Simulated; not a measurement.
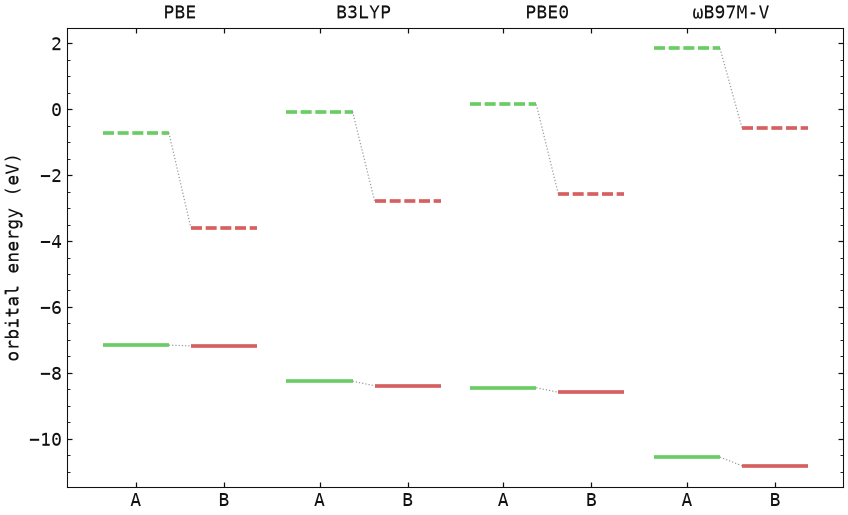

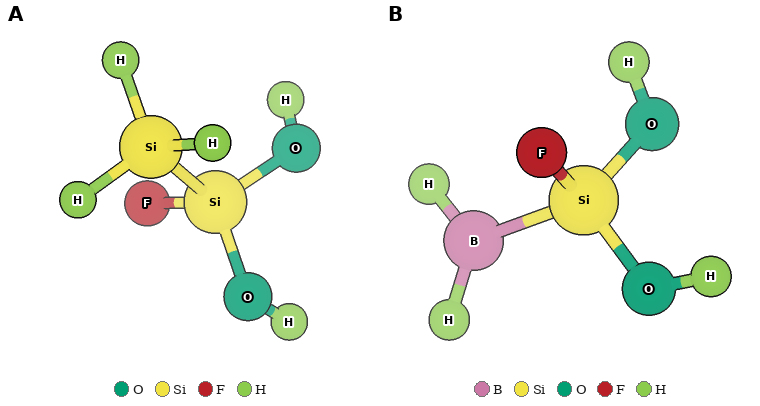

One change: A, Si₂H₅O₂F (SMILES O[Si](O)(F)[SiH3]), becomes B, BSiH₄O₂F (SMILES B[Si](O)(O)F). SiH₃ on Si is replaced by BH₂. HOMO (solid) and LUMO (dashed) computed in def2-TZVPP at PBE0-D4/def2-TZVP geometries, both minima by their frequencies, gas phase. Empty levels above zero depend strongly on the basis.

What does the change do to HOMO and LUMO?

Answer. PBE: the HOMO falls by 0.03 eV, the LUMO falls by 2.89 eV, and the separation goes from 6.44 to 3.58 eV. B3LYP: the HOMO falls by 0.14 eV, the LUMO falls by 2.72 eV, and the separation goes from 8.18 to 5.60 eV. PBE0: the HOMO falls by 0.14 eV, the LUMO falls by 2.72 eV, and the separation goes from 8.59 to 6.01 eV. ωB97M-V: the HOMO falls by 0.27 eV, the LUMO falls by 2.42 eV, and the separation goes from 12.39 to 10.24 eV.

Do the functionals agree on the effect?

Answer. They agree on the direction for both levels; the HOMO shift lies between −0.27 and −0.03 eV and the LUMO shift between −2.89 and −2.42 eV, while the separations themselves differ by up to 6.7 eV between functionals.
